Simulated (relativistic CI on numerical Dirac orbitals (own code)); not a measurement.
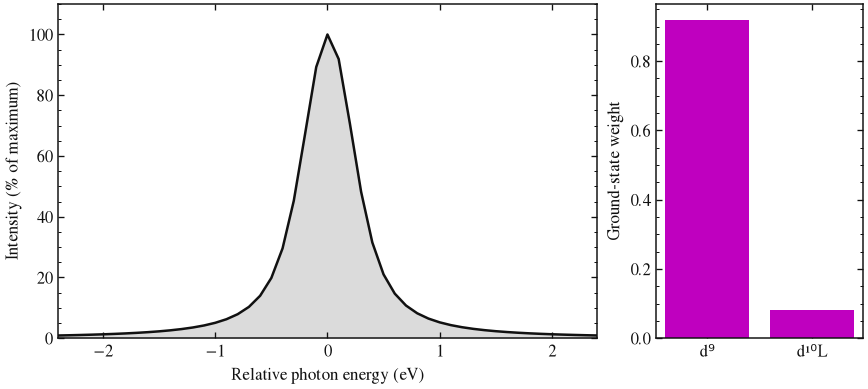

L₂,₃ X-ray absorption of nominal Cu²⁺ (d⁹) with Δ = 4.4, U_dd = 6.8, U_pd = 8.2, 10Dq = 0.2 (ligand 0), V(eg) = 0.85, V(t2g) = −1.44 eV, final-state hopping scaled by 1. Charge-transfer multiplet model of a cubic metal–ligand cluster, up to 1 ligand hole (L), atomic integrals computed for Dirac–Coulomb–Breit ions and scaled by 0.7, 20 K, Voigt broadening (Lorentzian 0.4 eV, Gaussian 0.3 eV). Energies are counted from the highest peak in the lower part of the range.

What does the figure show?

Answer. The main maxima lie at 0.0 eV (100), heights in % of the largest. The ground state is 92 % d⁹ and 8 % d¹⁰L, with 9.08 d electrons and S = 0.50.
